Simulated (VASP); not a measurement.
# 1T-ZrS2 monolayer and its bilayer, part 3 of 6

Aim: relax 1T-ZrS2 monolayer, place its levels against the vacuum, then find how two sheets stack and bind.

VASP 6.6.1, plane waves and PAW; the level of theory is named at each step.

So far. Step 6 (The slab in a field, field 0.1): Energy at zero smearing: -22.16145 eV.

## (7) With spin-orbit coupling

This step: PBE with D3(BJ), spin-orbit coupling; plane waves and PAW (Zr_sv, S) (VASP 6.6.1).

For heavy elements spin-orbit coupling shifts the highest filled levels.

Contents of INCAR:

```
SYSTEM = ZrS2
PREC = Normal
ENCUT = 350
EDIFF = 1E-06
NELM = 120
ISMEAR = 0
SIGMA = 0.03
LREAL = .FALSE.
ALGO = Fast
GGA = PE
IVDW = 12
LNONCOLLINEAR = .TRUE.
MAGMOM = 0 0 0 0 0 0 0 0 0
NBANDS = 36
GGA_COMPAT = .FALSE.
LASPH = .TRUE.
LSORBIT = .TRUE.
LMAXMIX = 4
LWAVE = .FALSE.
LCHARG = .FALSE.
KPAR = 4
IDIPOL = 3
LDIPOL = .TRUE.
DIPOL = 0.5 0.5 0.5
```

Contents of POSCAR:

```
ZrS2
1.0
    3.6424902635      0.0000000000      0.0000000000
   -1.8212451317      3.1544891012      0.0000000000
    0.0000000000      0.0000000000     22.0000000000
Zr S
1 2
Direct
    0.0000000000      0.0000000000      0.5000000000
    0.3333333333      0.6666666667      0.4335309668
    0.6666666667      0.3333333333      0.5664690332
```

Contents of KPOINTS:

```
Automatic mesh
0
Gamma
9 9 1
0 0 0
```

Contents of KPOINTS_OPT:

```
Line mode
14
Line-mode
Reciprocal
  0.00000000   0.00000000   0.00000000 GAMMA
  0.50000000   0.00000000   0.00000000 M

  0.50000000   0.00000000   0.00000000 M
  0.33333333   0.33333333   0.00000000 K

  0.33333333   0.33333333   0.00000000 K
  0.00000000   0.00000000   0.00000000 GAMMA
```

Potentials, in the order of the species: Zr_sv and S (PBE family, release 64).

Started as:

```
> mpirun -np 4 vasp_ncl
```

Log:

```text
[... set-up lines as in an earlier step ...]
 entering main loop
       N       E                     dE             d eps       ncg     rms          rms(c)
DAV:   1     0.165850119944E+03    0.16585E+03   -0.85343E+03  1096   0.757E+02
DAV:   2    -0.125897912718E+01   -0.16711E+03   -0.16017E+03  1192   0.220E+02
DAV:   3    -0.223151873833E+02   -0.21056E+02   -0.20833E+02  1324   0.698E+01
DAV:   4    -0.235775370132E+02   -0.12623E+01   -0.12573E+01  1376   0.163E+01
DAV:   5    -0.236138120339E+02   -0.36275E-01   -0.36265E-01  1264   0.221E+00    0.168E+01
RMM:   6    -0.214932672843E+02    0.21205E+01   -0.42186E+00  1004   0.108E+01    0.799E+00
RMM:   7    -0.214937337465E+02   -0.46646E-03   -0.17801E+00  1189   0.605E+00    0.332E+00
RMM:   8    -0.215092698874E+02   -0.15536E-01   -0.40056E-01  1172   0.380E+00    0.108E+00
RMM:   9    -0.214845287570E+02    0.24741E-01   -0.16078E-01  1364   0.200E+00    0.523E-01
RMM:  10    -0.214891748837E+02   -0.46461E-02   -0.60613E-02  1480   0.100E+00    0.453E-01
RMM:  11    -0.214894249280E+02   -0.25004E-03   -0.21314E-02  1471   0.601E-01    0.307E-01
WARNING in EDDRMM: call to ZHEGV failed, returncode =   6  3     23
RMM:  12    -0.214901241524E+02   -0.69922E-03   -0.78713E-03  1524   0.390E-01    0.254E-01
RMM:  13    -0.214899161975E+02    0.20795E-03   -0.31295E-03  1436   0.377E-01    0.113E-01
RMM:  14    -0.214901726135E+02   -0.25642E-03   -0.14790E-03  1546   0.178E-01    0.268E-02
RMM:  15    -0.214903352859E+02   -0.16267E-03   -0.65145E-04  1523   0.107E-01    0.355E-02
RMM:  16    -0.214904462846E+02   -0.11100E-03   -0.27608E-04  1583   0.717E-02    0.176E-02
RMM:  17    -0.214905887164E+02   -0.14243E-03   -0.13025E-04  1607   0.481E-02    0.112E-02
RMM:  18    -0.214907365350E+02   -0.14782E-03   -0.62344E-05  1535   0.317E-02    0.457E-03
RMM:  19    -0.214907903835E+02   -0.53849E-04   -0.26470E-05  1509   0.225E-02    0.244E-03
WARNING in EDDRMM: call to ZHEGV failed, returncode =   6  3     26
RMM:  20    -0.214908171382E+02   -0.26755E-04   -0.11981E-05  1365   0.152E-02    0.261E-03
RMM:  21    -0.214908422591E+02   -0.25121E-04   -0.55539E-06  1245   0.107E-02    0.161E-03
RMM:  22    -0.214908459124E+02   -0.36533E-05   -0.26000E-06  1103   0.777E-03    0.206E-03
RMM:  23    -0.214908479847E+02   -0.20723E-05   -0.13745E-06  1031   0.641E-03    0.104E-03
RMM:  24    -0.214908484831E+02   -0.49841E-06   -0.71157E-07   946   0.551E-03
   1 F= -.22230257E+02 E0= -.22230257E+02  d E =-.435214E-44  mag=    -0.0000     0.0000    -0.0000
 Start KPOINTS_OPT (optional k-point list driver)
k-point batch [1-12\42]
       N       E                     dE             ncg
DAV:   1    -0.258333651513E+04   -0.52647E+04     1080
DAV:   2    -0.466590307357E+04   -0.20826E+04     1172
DAV:   3    -0.492648608167E+04   -0.26058E+03     1320
DAV:   4    -0.494317043987E+04   -0.16684E+02     1360
DAV:   5    -0.494381214640E+04   -0.64171E+00     1344
DAV:   6    -0.494382002095E+04   -0.78745E-02     1216
DAV:   7    -0.494382026717E+04   -0.24622E-03     1360
DAV:   8    -0.494382027453E+04   -0.73625E-05     1208
DAV:   9    -0.494382027477E+04   -0.23501E-06      864
[...]
k-point batch [37-42\42]
       N       E                     dE             ncg
DAV:   1     0.167422320453E+04   -0.16776E+04      552
DAV:   2     0.667252473645E+03   -0.10070E+04      560
DAV:   3     0.534917373974E+03   -0.13234E+03      648
DAV:   4     0.524800681720E+03   -0.10117E+02      712
DAV:   5     0.524428911156E+03   -0.37177E+00      652
DAV:   6     0.524423233043E+03   -0.56781E-02      604
DAV:   7     0.524423054564E+03   -0.17848E-03      700
DAV:   8     0.524423050250E+03   -0.43142E-05      616
DAV:   9     0.524423050107E+03   -0.14265E-06      464
```

Wall time 94 s (4 MPI ranks of AMD EPYC 7R43, shared host); peak memory 1.6 GiB; 5.9 min of CPU time.

Parts of OUTCAR (step 7):

```text
   k-points           NKPTS =     12   k-points in BZ     NKDIM =     12   number of bands    NBANDS=     36

   NELECT =      24.0000    total number of electrons

 dipolmoment           0.000000      0.000000     -0.000000 electrons x Angstroem

 E-fermi :  -3.1085

 k-point     1 :       0.0000    0.0000    0.0000
  band No.  band energies     occupation
    ...
     20      -4.3483      1.00000
     21      -3.4813      1.00000
     22      -3.4813      1.00000
     23      -3.3988      1.00000
     24      -3.3988      1.00000
     25      -1.7626      0.00000
     26      -1.7626      0.00000
     27      -1.7589      0.00000
     28      -1.7589      0.00000
     29      -0.8891      0.00000
    ...

 Edisp (eV)   -0.73941

  Total       0.00263     0.00263    -0.11153     0.00000     0.00000    -0.00000
  in kB       0.01670     0.01670    -0.70687     0.00000     0.00000    -0.00000
  external pressure =       -0.22 kB  Pullay stress =        0.00 kB

 POSITION                                       TOTAL-FORCE (eV/Angst)
 -----------------------------------------------------------------------------------
      0.00000      0.00000     11.00000         0.000000      0.000000      0.000000
     -0.00000      2.10299      9.53768        -0.000000      0.000000     -0.004610
      1.82125      1.05150     12.46232         0.000000     -0.000000      0.004610
 -----------------------------------------------------------------------------------
    total drift:                                0.000000      0.000000      0.000000

  FREE ENERGIE OF THE ION-ELECTRON SYSTEM (eV)
  ---------------------------------------------------
  free  energy   TOTEN  =       -22.2302567707 eV

  energy  without entropy=      -22.2302567707  energy(sigma->0) =      -22.23025677

 vacuum level on the upper side and lower side of the slab         2.881         2.881

 Spin-Orbit-Coupling matrix elements
 Ion:    1  E_soc:     -0.1362751
 Ion:    2  E_soc:     -0.0021434
 Ion:    3  E_soc:     -0.0021434

[... 7 parts as in an earlier step ...]

[... 8 further parts left out ...]
```

This step gave:

```
free energy (TOTEN)               : -22.23 eV
Fermi energy                      : -3.108 eV
least gap on mesh and path        : 1.036 eV
least direct gap on mesh and path : 1.636 eV
dipole moment                     : 0, 0, 0 e·Å
```

On-site spin-orbit energy by atom:

| atom | on-site spin-orbit energy (eV) |
| --- | --- |
| Zr1 | -0.136 |
| S2 | -0.002 |
| S3 | -0.002 |

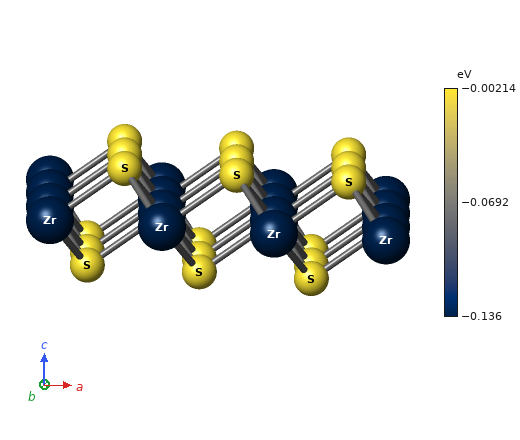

Atoms coloured by on-site spin-orbit energy. 3×3×1 cells are drawn. Some periodic images of atoms are drawn too.

The electronic bands at the labelled points (eV, zero at the valence-band top; v1 is the highest filled band, c1 the lowest empty one):

| point | v4 | v3 | v2 | v1 | c1 | c2 | c3 | c4 |
| --- | --- | --- | --- | --- | --- | --- | --- | --- |
| Γ | -0.08 | -0.08 | 0.00 | 0.00 | 1.64 | 1.64 | 1.64 | 1.64 |
| M | -1.26 | -1.26 | -0.96 | -0.96 | 1.04 | 1.04 | 3.41 | 3.41 |
| K | -1.91 | -1.91 | -1.64 | -1.64 | 2.41 | 2.41 | 3.09 | 3.09 |
| Γ | -0.08 | -0.08 | 0.00 | 0.00 | 1.64 | 1.64 | 1.64 | 1.64 |

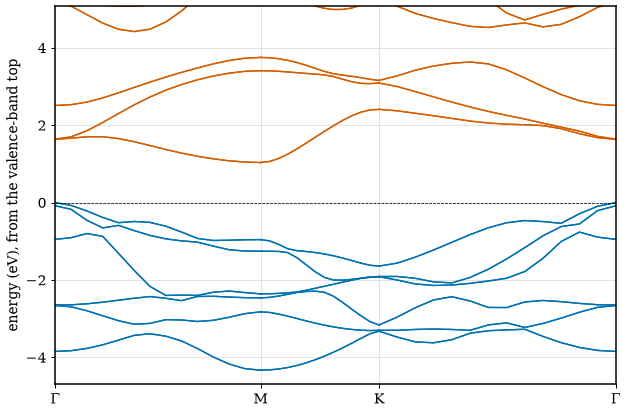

Electronic bands along the path; lines of filled and empty bands in two colours.

## (8) A rigid stacking

This step: PBE with D3(BJ); plane waves and PAW (Zr_sv, S) (VASP 6.6.1).

System of this step: bilayer of 1T-ZrS2 monolayer. The cell holds 6 atoms: 2 Zr and 4 S. Cell: a = 3.642 Å, b = 3.642 Å, c = 25.949 Å, α = 90.0°, β = 90.0°, γ = 120.0°. upper sheet same orientation, shifted by (0.00, 0.00). Vacuum lies along c.

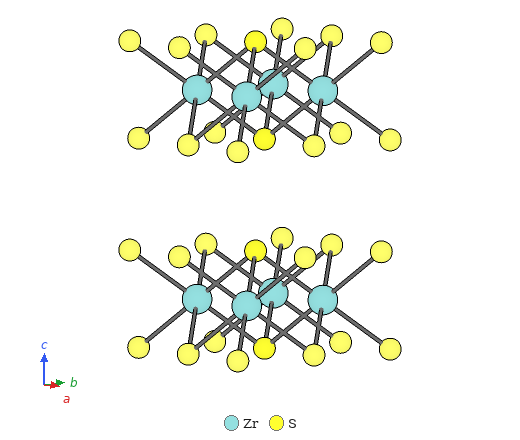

The cell of this step (zirconium light teal, sulfur yellow). Some periodic images of atoms are drawn too.

Two rigid sheets are set at a typed distance in several high-symmetry stackings, to find where to start. The upper sheet is shifted or turned in the plane and never flipped over.

Contents of INCAR:

```
SYSTEM = ZrS2
PREC = Normal
ENCUT = 350
EDIFF = 1E-05
NELM = 120
ISMEAR = 0
SIGMA = 0.03
LREAL = .FALSE.
ALGO = Fast
GGA = PE
IVDW = 12
NBANDS = 30
LASPH = .TRUE.
LORBIT = 11
LWAVE = .FALSE.
LCHARG = .FALSE.
KPAR = 4
IDIPOL = 3
LDIPOL = .TRUE.
DIPOL = 0.5 0.5 0.5
```

Contents of POSCAR:

```
ZrS2
1.0
    3.6424902635      0.0000000000      0.0000000000
   -1.8212451317      3.1544891012      0.0000000000
    0.0000000000      0.0000000000     25.9492749216
Zr S
2 4
Direct
    0.0000000000      0.0000000000      0.3839151100
    0.0000000000      0.0000000000      0.6160848900
    0.3333333300      0.6666666700      0.3275621400
    0.6666666700      0.3333333300      0.4402680800
    0.3333333300      0.6666666700      0.5597319200
    0.6666666700      0.3333333300      0.6724378600
```

KPOINTS is that of step 7.

Started as:

```
> mpirun -np 4 vasp_std
```

Log:

```text
[banner, memory and clock lines left out]
running    4 mpi-ranks, on    1 nodes
 distrk:  each k-point on    1 cores,    4 groups
 distr:  one band on    1 cores,    1 groups

 POSCAR found type information on POSCAR ZrS
 POSCAR found :  2 types and       6 ions
 LDA part: xc-table for (Slater+PW92), standard interpolation
 POSCAR, INCAR and KPOINTS ok, starting setup
 FFT: planning ... GRIDC
 FFT: planning ... GRID_SOFT
 FFT: planning ... GRID
 WAVECAR not read
 entering main loop
       N       E                     dE             d eps       ncg     rms          rms(c)
DAV:   1     0.338740430778E+03    0.33874E+03   -0.18567E+04   864   0.986E+02
DAV:   2    -0.901397405371E+01   -0.34775E+03   -0.33758E+03   948   0.284E+02
DAV:   3    -0.444466742865E+02   -0.35433E+02   -0.35068E+02  1074   0.787E+01
DAV:   4    -0.469424662799E+02   -0.24958E+01   -0.24897E+01  1170   0.192E+01
DAV:   5    -0.470339552921E+02   -0.91489E-01   -0.91476E-01  1062   0.287E+00    0.229E+01
RMM:   6    -0.427089332492E+02    0.43250E+01   -0.12186E+01   847   0.141E+01    0.110E+01
RMM:   7    -0.429488220817E+02   -0.23989E+00   -0.72992E+00  1001   0.917E+00    0.490E+00
RMM:   8    -0.430226642039E+02   -0.73842E-01   -0.28599E+00   831   0.759E+00    0.305E+00
RMM:   9    -0.428100780578E+02    0.21259E+00   -0.93621E-01   934   0.481E+00    0.998E-01
RMM:  10    -0.428301202643E+02   -0.20042E-01   -0.27141E-01  1194   0.181E+00    0.844E-01
RMM:  11    -0.428344132883E+02   -0.42930E-02   -0.71444E-02  1245   0.852E-01    0.875E-01
RMM:  12    -0.428362191319E+02   -0.18058E-02   -0.30931E-02  1265   0.511E-01    0.102E+00
RMM:  13    -0.428476357811E+02   -0.11417E-01   -0.27523E-02  1168   0.632E-01    0.157E+00
RMM:  14    -0.428373087411E+02    0.10327E-01   -0.22805E-01  1363   0.224E+00    0.101E+00
RMM:  15    -0.428411188572E+02   -0.38101E-02   -0.15108E-02  1191   0.472E-01    0.120E+00
RMM:  16    -0.428429667850E+02   -0.18479E-02   -0.27103E-03  1174   0.218E-01    0.132E+00
RMM:  17    -0.428455163415E+02   -0.25496E-02   -0.17957E-03  1170   0.136E-01    0.142E+00
RMM:  18    -0.428365223960E+02    0.89939E-02   -0.68934E-03  1212   0.339E-01    0.114E+00
RMM:  19    -0.428294066329E+02    0.71158E-02   -0.27105E-02  1364   0.674E-01    0.401E-01
RMM:  20    -0.428294811077E+02   -0.74475E-04   -0.32720E-03  1221   0.244E-01    0.221E-01
RMM:  21    -0.428303662928E+02   -0.88519E-03   -0.71655E-03  1335   0.370E-01    0.244E-01
RMM:  22    -0.428299488981E+02    0.41739E-03   -0.87302E-04  1067   0.148E-01    0.152E-01
RMM:  23    -0.428298568713E+02    0.92027E-04   -0.83671E-04  1107   0.109E-01    0.699E-02
RMM:  24    -0.428299156963E+02   -0.58825E-04   -0.22595E-04  1118   0.726E-02    0.132E-02
RMM:  25    -0.428299477939E+02   -0.32098E-04   -0.66661E-05   809   0.371E-02    0.248E-02
RMM:  26    -0.428299554385E+02   -0.76446E-05   -0.64752E-06   528   0.170E-02
   1 F= -.44581783E+02 E0= -.44581783E+02  d E =-.671141E-18
```

Run time: 24 s. Hardware: 4 MPI ranks; peak memory 0.79 GiB; 88 s of CPU time.

From OUTCAR (step 8):

```text
   k-points           NKPTS =     12   k-points in BZ     NKDIM =     12   number of bands    NBANDS=     30

   ENCUT  =  350.0 eV  25.72 Ry    5.07 a.u.   5.56  5.56 39.58*2*pi/ulx,y,z

   NELECT =      48.0000    total number of electrons

 E-fermi :  -1.2110

 k-point     1 :       0.0000    0.0000    0.0000
  band No.  band energies     occupation
    ...
     20      -1.8566      2.00000
     21      -1.4411      2.00000
     22      -1.4411      2.00000
     23      -1.3861      2.00000
     24      -1.3861      2.00000
     25       0.2758      0.00000
     26       0.2758      0.00000
     27       0.2895      0.00000
     28       0.2895      0.00000
     29       1.0786      0.00000
    ...

 Edisp (eV)   -1.75183

  Total      -0.25461    -0.25461    -0.76016    -0.00000     0.00000    -0.00000
  in kB      -1.36817    -1.36817    -4.08472    -0.00000     0.00000    -0.00000
  external pressure =       -2.27 kB  Pullay stress =        0.00 kB

 POSITION                                       TOTAL-FORCE (eV/Angst)
 -----------------------------------------------------------------------------------
      0.00000      0.00000      9.96232         0.000000      0.000000      0.048121
      0.00000      0.00000     15.98696         0.000000     -0.000000     -0.048121
     -0.00000      2.10299      8.50000         0.000000     -0.000000     -0.000217
      1.82125      1.05150     11.42464        -0.000000      0.000000      0.052059
     -0.00000      2.10299     14.52464         0.000000      0.000000     -0.052059
      1.82125      1.05150     17.44927        -0.000000      0.000000      0.000217
 -----------------------------------------------------------------------------------
    total drift:                                0.000000     -0.000000     -0.000000

  FREE ENERGIE OF THE ION-ELECTRON SYSTEM (eV)
  ---------------------------------------------------
  free  energy   TOTEN  =       -44.5817834462 eV

  energy  without entropy=      -44.5817834462  energy(sigma->0) =      -44.58178345

 vacuum level on the upper side and lower side of the slab         4.761         4.761

[... 2 parts as in an earlier step ...]

[... 14 further parts left out ...]
```

Numbers from this step:

| Item | Value |
| --- | --- |
| electronic cycles | 26 |
| electrons | 48 |
| free energy (TOTEN) | -44.58 eV |
| Fermi energy | -1.211 eV |
| gap on the k-mesh | 1.041 eV |
| least direct gap on the k-mesh | 1.662 eV |

Force by atom:

| atom | x (eV/Å) | y (eV/Å) | z (eV/Å) | size |
| --- | --- | --- | --- | --- |
| Zr1 | 0.0000 | 0.0000 | 0.0481 | 0.0481 |
| Zr2 | 0.0000 | 0.0000 | -0.0481 | 0.0481 |
| S3 | 0.0000 | 0.0000 | -0.0002 | 0.0002 |
| S4 | 0.0000 | 0.0000 | 0.0521 | 0.0521 |
| S5 | 0.0000 | 0.0000 | -0.0521 | 0.0521 |
| S6 | 0.0000 | 0.0000 | 0.0002 | 0.0002 |

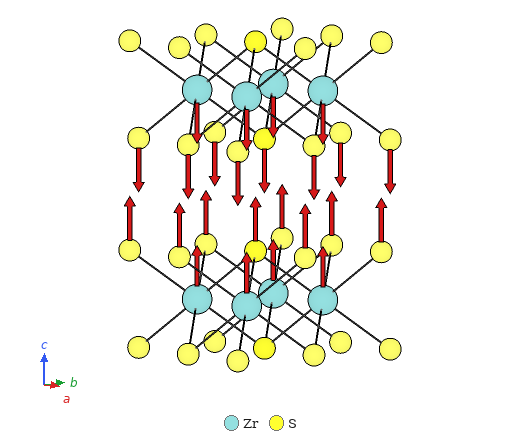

Force as arrows, the longest 0.0521 eV/Å. Some periodic images of atoms are drawn too.

Energy at zero smearing: -44.58178 eV.

## (9) A rigid stacking

INCAR is that of step 8.

Contents of POSCAR:

```
ZrS2
1.0
    3.6424902635      0.0000000000      0.0000000000
   -1.8212451317      3.1544891012      0.0000000000
    0.0000000000      0.0000000000     25.9492749216
Zr S
2 4
Direct
    0.0000000000      0.0000000000      0.3839151100
    0.3333333300      0.6666666700      0.6160848900
    0.3333333300      0.6666666700      0.3275621400
    0.6666666700      0.3333333300      0.4402680800
    0.6666666700      0.3333333300      0.5597319200
    0.0000000000      1.0000000000      0.6724378600
```

KPOINTS is that of step 8.

Started as:

```
> mpirun -np 4 vasp_std
```

Log:

```text
[... set-up lines as in an earlier step ...]
 entering main loop
       N       E                     dE             d eps       ncg     rms          rms(c)
DAV:   1     0.340158733576E+03    0.34016E+03   -0.18581E+04   856   0.985E+02
DAV:   2    -0.900632467968E+01   -0.34917E+03   -0.34023E+03   992   0.284E+02
DAV:   3    -0.442768523919E+02   -0.35271E+02   -0.34909E+02  1082   0.788E+01
DAV:   4    -0.468105852327E+02   -0.25337E+01   -0.25278E+01  1154   0.195E+01
[...]
RMM:  35    -0.427475271202E+02   -0.15067E-04   -0.18332E-05   657   0.224E-02    0.115E-02
RMM:  36    -0.427475432436E+02   -0.16123E-04   -0.17609E-05   570   0.193E-02    0.114E-02
RMM:  37    -0.427475503609E+02   -0.71173E-05   -0.13289E-05   535   0.183E-02
   1 F= -.44494353E+02 E0= -.44494353E+02  d E =-.659590E-34
```

Run time: 37 s. Hardware: 4 MPI ranks; peak memory 0.79 GiB; 2.3 min of CPU time.

From OUTCAR (step 9):

```text
 Edisp (eV)   -1.74680

  Total      -0.32509    -0.32509     0.17344    -0.00000     0.00000     0.00000
  in kB      -1.74690    -1.74690     0.93198    -0.00000     0.00000     0.00000
  external pressure =       -0.85 kB  Pullay stress =        0.00 kB

 POSITION                                       TOTAL-FORCE (eV/Angst)
 -----------------------------------------------------------------------------------
      0.00000      0.00000      9.96232        -0.000000      0.000000      0.037740
     -0.00000      2.10299     15.98696        -0.000000     -0.000000     -0.037740
     -0.00000      2.10299      8.50000         0.000000     -0.000000     -0.002845
      1.82125      1.05150     11.42464        -0.000000      0.000000     -0.201332
      1.82125      1.05150     14.52464         0.000000      0.000000      0.201332
      0.00000      0.00000     17.44927        -0.000000      0.000000      0.002845
 -----------------------------------------------------------------------------------
    total drift:                                0.000022     -0.000013     -0.000010

  FREE ENERGIE OF THE ION-ELECTRON SYSTEM (eV)
  ---------------------------------------------------
  free  energy   TOTEN  =       -44.4943534139 eV

  energy  without entropy=      -44.4943534139  energy(sigma->0) =      -44.49435341

[... 2 parts as in an earlier step ...]

[... 1 further part left out ...]
[key lines of the parts left out:]
E-fermi :  -1.1129
```

Energy at zero smearing: -44.49435 eV.

[end of part 3 of 6]

[Lines on the potential files, build, host, timing and source positions are cut from VASP's logs without a mark.]

[Logs are printed without paths, hosts, clocks, repeated set-up lines and the standing remarks that a program may print on its own settings, such as how far it seeks lower states.]

[Hosts, paths, dates, database ids (printed as entryN), source tags and the programs' standing remarks are cut or masked in the printed files.]

[Runs that stopped without an error message from VASP are left out.]

[In band tables of VASP the shares of atoms and orbitals are scaled to a sum of 1 inside the atoms' spheres.]
